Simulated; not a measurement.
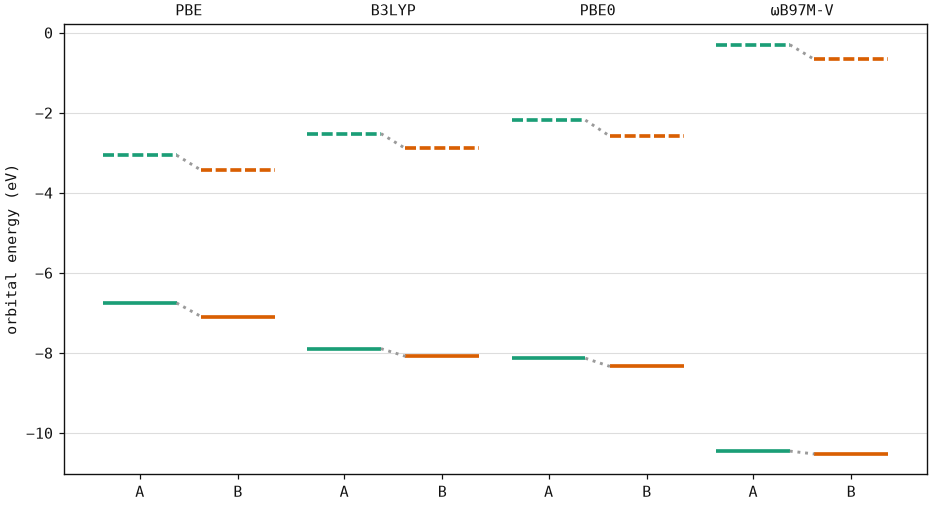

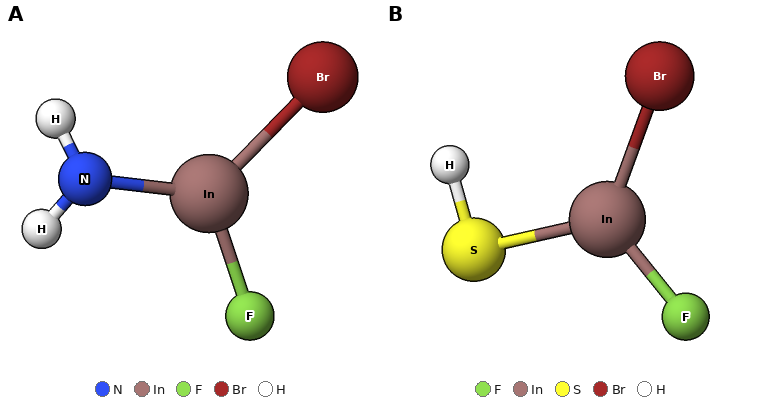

One change: A, InNH₂BrF (SMILES [NH2][In]([F])[Br]), becomes B, InHSBrF (SMILES [F][In]([SH])[Br]). NH₂ on In is replaced by SH. HOMO (solid) and LUMO (dashed) computed in def2-TZVPP at PBE0-D4/def2-TZVP geometries, both minima by their frequencies, gas phase.

Question: What does the change do to HOMO and LUMO?

Answer: PBE: the HOMO falls by 0.34 eV, the LUMO falls by 0.37 eV, and the separation goes from 3.69 to 3.66 eV. B3LYP: the HOMO falls by 0.19 eV, the LUMO falls by 0.37 eV, and the separation goes from 5.37 to 5.19 eV. PBE0: the HOMO falls by 0.20 eV, the LUMO falls by 0.40 eV, and the separation goes from 5.95 to 5.75 eV. ωB97M-V: the HOMO falls by 0.07 eV, the LUMO falls by 0.37 eV, and the separation goes from 10.15 to 9.86 eV.

Question: Do the functionals agree on the effect?

Answer: They agree on the direction for both levels; the HOMO shift lies between −0.34 and −0.07 eV and the LUMO shift between −0.40 and −0.37 eV, while the separations themselves differ by up to 6.5 eV between functionals.

Caveats: core potentials past krypton; spin-orbit coupling is left out, and with In it can shift these values.
